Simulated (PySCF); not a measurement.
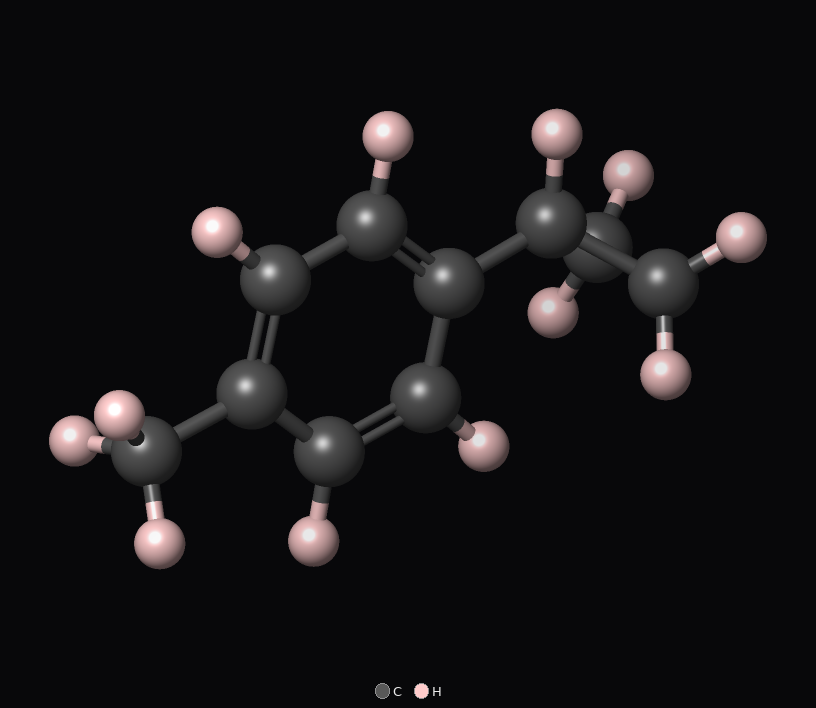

The geometry was computed by an optimisation with PBE0-D3(BJ)/def2-SVP. No frequency run is at hand to confirm it as a minimum.

Give the structural formula.

SMILES: Cc1ccc(C2CC2)cc1

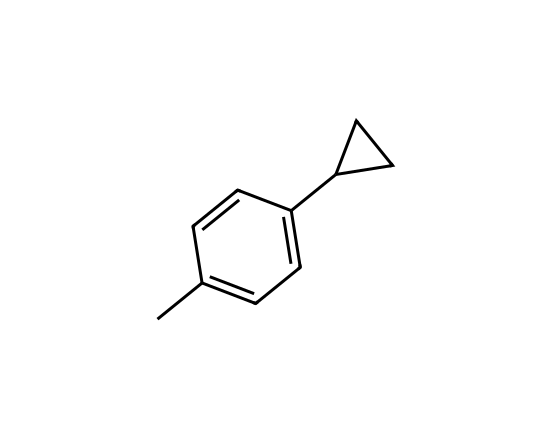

Run time: the PBE0-D3(BJ)/def2-SVP geometry optimisation behind this (22 atoms in its input) took 2.2 min (wall time) on one thread (processor not recorded).
